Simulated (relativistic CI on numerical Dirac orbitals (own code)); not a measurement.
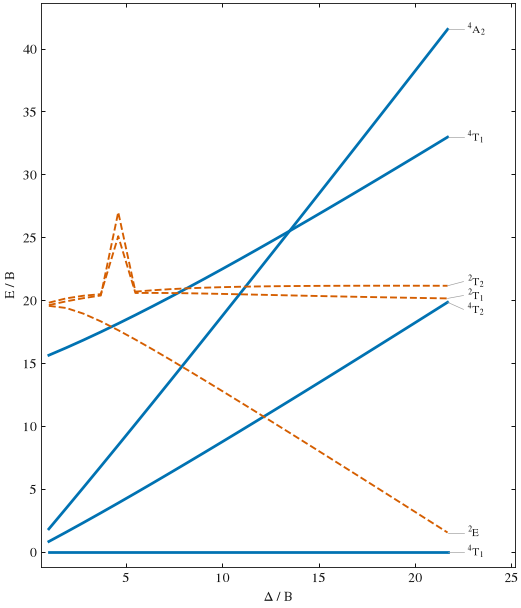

Energies of the terms of d³ in a tetrahedral field as Δ is swept, with B = 830 cm⁻¹, C = 4,210 cm⁻¹. Parametric ligand-field model of a d shell (Racah B and C, crystal field, no spin-orbit coupling), computed by exact diagonalisation. Parity subscripts are left off.

Describe the ground state along the sweep.

Answer. The ground term is ⁴T₁ over the whole range. At Δ/B = 10.0 the lowest spin-allowed transitions from ⁴T₁ go to ⁴T₂ at 7,250 cm⁻¹ (1380 nm), ⁴A₂ at 15,600 cm⁻¹ (643 nm) and ⁴T₁ at 18,700 cm⁻¹ (536 nm).
